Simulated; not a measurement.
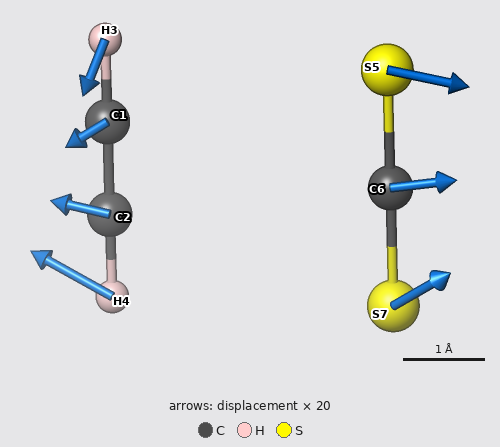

This is a relaxation of C3H2S2. The starting structure is drawn; blue arrows show the displacements, 20 times their true length. The two geometries are superimposed by the best rigid fit.

A ball-and-stick model, seen at a tilt.

Theory: RKS PBE0-D4/def2-TZVP. Set-up: force threshold 0.005 eV/Å; at most 200 steps.

> Describe the change and its energy.

The energy falls by 6.32 kJ/mol in 6 geometry steps. The largest force component goes from 1.2 to 0.0048 eV/Å. The largest move after the best rigid fit is that of H4, 0.060 Å. Largest moves by element: H 0.060 Å, S 0.053 Å, C 0.044 Å. Some distances before and after: C1–C2 1.220 → 1.197 Å, C6–S7 1.569 → 1.548 Å, C1–H3 1.082 → 1.065 Å.

Limits of the set-up: the start holds two separate molecules, 3.6 Å apart at their closest, whose relative position is a soft coordinate.

The PBE0-D4/def2-TZVP relaxation behind this (7 atoms in its input) needed 19 s on 4 threads of Arm Neoverse V1. Command: `dft run in.yaml --threads 4 --pin off --events-out ev --progress --plain --max-ram 9574MiB`. The host was shared, so the time is rough. The program was a development build.
